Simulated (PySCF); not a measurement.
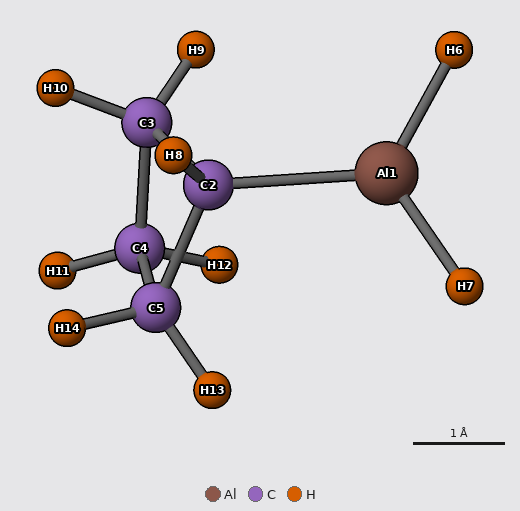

The structure as given in the input (ball-and-stick view, seen at a tilt; atoms are numbered from 1 in the order of the input). Sticks mark near contacts. Bond lengths as drawn: Al–C 1.97 Å, Al–H 1.60 Å, C–C 1.54 to 1.55 Å and C–H 1.10 to 1.11 Å.

# Two runs on C4H9Al

System: C4H9Al.
Method of the first run: GIAO PBE0/pcSseg-1 NMR shielding, non-relativistic, IEF-PCM cyclohexane (PySCF 2.14.0).

The geometry comes from this level: PBE0-D3(BJ)/def2-SVP. Text and figures count atoms from 1; the logs count them from 0 in places.

## Input, the first run
```
{"job": {"kind": "nmr", "xc": "PBE0", "basis": "pcSseg-1", "solvent": "cyclohexane", "pop": false}, "charge": 0, "multiplicity": 1}
Al     1.997917    -0.614213     0.531268
C      0.252092     0.275030     0.690969
C     -0.206493     1.133851    -0.518564
C     -1.082145    -0.050971    -0.965525
C     -1.001566    -0.612607     0.465409
H      3.228112     0.139604    -0.150209
H      2.203438    -2.086110     1.112392
H      0.269135     0.813550     1.659514
H      0.550746     1.508731    -1.226937
H     -0.824179     1.990310    -0.201760
H     -2.077225     0.166449    -1.382692
H     -0.547434    -0.697511    -1.682259
H     -0.912685    -1.705130     0.584933
H     -1.856287    -0.276632     1.075442
```

The first line tells a small driver script what to run in PySCF; the rest is the geometry in Å.

Command:
```bash
OMP_NUM_THREADS=1 python <driver script> task.json out
```

Hardware: 1 CPU thread, shared host.

## Output (the first run)
```
coarse grid: 11552 points
cycle   1  E = -399.8060107533  dE =  2.829e-01  |g| = 3.775e-01  |ddm| = 3.224e+00
cycle   2  E = -399.7830663185  dE =  2.294e-02  |g| = 4.911e-01  |ddm| = 8.061e-01
cycle   3  E = -399.8465298176  dE = -6.346e-02  |g| = 3.838e-02  |ddm| = 4.947e-01
cycle   4  E = -399.8468600512  dE = -3.302e-04  |g| = 8.940e-03  |ddm| = 4.696e-02
cycle   5  E = -399.8468727160  dE = -1.266e-05  |g| = 4.511e-03  |ddm| = 1.224e-02
cycle   6  E = -399.8468776160  dE = -4.900e-06  |g| = 6.734e-04  |ddm| = 3.953e-03
final grid: 105072 points
cycle   7  E = -399.8780037263  dE = -1.911e-05  |g| = 7.469e-03  |ddm| = 2.300e-02
cycle   8  E = -399.8779919539  dE =  1.177e-05  |g| = 1.014e-02  |ddm| = 1.578e-02
cycle   9  E = -399.8780184714  dE = -2.652e-05  |g| = 4.119e-04  |ddm| = 9.067e-03
cycle  10  E = -399.8780185004  dE = -2.904e-08  |g| = 1.482e-04  |ddm| = 4.150e-04
cycle  11  E = -399.8780185056  dE = -5.182e-09  |g| = 3.392e-05  |ddm| = 1.555e-04
cycle  12  E = -399.8780185059  dE = -2.810e-10  |g| = 3.284e-06  |ddm| = 3.645e-05
converged SCF energy = -399.8780185059

GIAO shielding tensors (ppm)
atom      isotropic    diamagn.    paramagn.     s11        s22        s33       span
  0 Al     271.529     794.321    -522.792    181.490    275.801    357.298    175.808
  1 C      160.088     249.481     -89.393    146.515    156.430    177.319     30.804
  2 C      156.804     246.451     -89.647    141.172    157.636    171.604     30.432
  3 C      156.873     249.006     -92.133    142.621    162.883    165.115     22.493
  4 C      156.830     246.466     -89.636    141.193    157.662    171.634     30.440
  5 H       25.895      28.468      -2.573     23.695     24.313     29.676      5.981
  6 H       25.898      28.472      -2.574     23.703     24.313     29.678      5.975
  7 H       30.172      30.502      -0.330     26.978     27.396     36.143      9.165
  8 H       29.211      29.893      -0.683     25.588     26.576     35.468      9.879
  9 H       28.822      29.928      -1.106     26.317     26.606     33.545      7.229
 10 H       29.403      29.219       0.184     25.687     26.151     36.372     10.685
 11 H       29.543      30.253      -0.710     27.259     27.723     33.647      6.388
 12 H       29.211      29.905      -0.694     25.590     26.578     35.466      9.876
 13 H       28.820      29.932      -1.113     26.313     26.601     33.546      7.233
```

For the second run the input was changed thus:
```diff
-"solvent": "cyclohexane"
-"pop": false
+"solvent": "chloroform"
+"pop": true
```

Predict how the results change.

The total energy of the second run is 1.3 kcal/mol lower: the change of the electrostatic solvation energy at this fixed geometry, without cavity or dispersion terms. The HOMO goes from −7.20 to −7.15 eV. The LUMO goes from −1.22 to −1.07 eV. The dipole moment goes from 0.88 to 0.92 D. Of all shieldings, the largest change is that of Al1, by +9.3 ppm. The number of SCF iterations is the same.

## Output (the second run)
```
coarse grid: 11552 points
cycle   1  E = -399.8084627959  dE =  2.806e-01  |g| = 3.755e-01  |ddm| = 3.224e+00
cycle   2  E = -399.7866687668  dE =  2.179e-02  |g| = 4.852e-01  |ddm| = 8.019e-01
cycle   3  E = -399.8486452852  dE = -6.198e-02  |g| = 3.652e-02  |ddm| = 4.836e-01
cycle   4  E = -399.8489385916  dE = -2.933e-04  |g| = 8.704e-03  |ddm| = 4.311e-02
cycle   5  E = -399.8489506514  dE = -1.206e-05  |g| = 4.375e-03  |ddm| = 1.158e-02
cycle   6  E = -399.8489552776  dE = -4.626e-06  |g| = 6.124e-04  |ddm| = 3.766e-03
final grid: 105072 points
cycle   7  E = -399.8800835560  dE = -1.924e-05  |g| = 7.410e-03  |ddm| = 2.302e-02
cycle   8  E = -399.8800724122  dE =  1.114e-05  |g| = 9.983e-03  |ddm| = 1.553e-02
cycle   9  E = -399.8800981063  dE = -2.569e-05  |g| = 3.962e-04  |ddm| = 8.824e-03
cycle  10  E = -399.8800981328  dE = -2.643e-08  |g| = 1.457e-04  |ddm| = 3.897e-04
cycle  11  E = -399.8800981378  dE = -5.012e-09  |g| = 3.297e-05  |ddm| = 1.492e-04
cycle  12  E = -399.8800981381  dE = -2.665e-10  |g| = 3.223e-06  |ddm| = 3.397e-05
converged SCF energy = -399.8800981381

GIAO shielding tensors (ppm)
atom      isotropic    diamagn.    paramagn.     s11        s22        s33       span
  0 Al     280.851     794.085    -513.234    192.852    291.674    358.026    165.174
  1 C      160.749     249.283     -88.534    146.944    158.033    177.269     30.325
  2 C      157.091     246.540     -89.450    141.546    157.897    171.830     30.284
  3 C      157.337     249.043     -91.706    142.710    163.270    166.032     23.322
  4 C      157.115     246.555     -89.439    141.568    157.922    171.856     30.288
  5 H       26.075      28.634      -2.559     23.858     24.457     29.910      6.052
  6 H       26.079      28.640      -2.562     23.866     24.459     29.911      6.045
  7 H       30.119      30.419      -0.300     26.952     27.283     36.121      9.169
  8 H       29.229      29.897      -0.668     25.583     26.613     35.490      9.907
  9 H       28.835      29.934      -1.099     26.330     26.608     33.566      7.236
 10 H       29.423      29.228       0.195     25.712     26.152     36.405     10.693
 11 H       29.456      30.179      -0.723     27.197     27.592     33.579      6.383
 12 H       29.230      29.909      -0.679     25.585     26.615     35.489      9.904
 13 H       28.832      29.938      -1.106     26.326     26.603     33.567      7.241
```

## The two runs side by side

| quantity | the first run | the second run |
| --- | --- | --- |
| outcome | converged | converged |
| total energy (hartree) | −399.878019 | −399.880098 |
| HOMO (eV) | −7.20 | −7.15 |
| LUMO (eV) | −1.22 | −1.07 |
| dipole moment (D) | 0.88 | 0.92 |
| shielding of Al1 (ppm) | 271.5 | 280.9 |
| shielding of C2 (ppm) | 160.1 | 160.7 |
| shielding of C3 (ppm) | 156.8 | 157.1 |
| shielding of C4 (ppm) | 156.9 | 157.3 |
| shielding of C5 (ppm) | 156.8 | 157.1 |
| shielding of H6 (ppm) | 25.9 | 26.1 |
| shielding of H7 (ppm) | 25.9 | 26.1 |
| SCF iterations | 12 | 12 |
| basis functions | 137 | 137 |
| wall time (shared host) | 33 s | 36 s |

Hardware used for the timed runs behind this: one thread of Intel Xeon at 2.5 GHz. The machines were shared with other jobs.
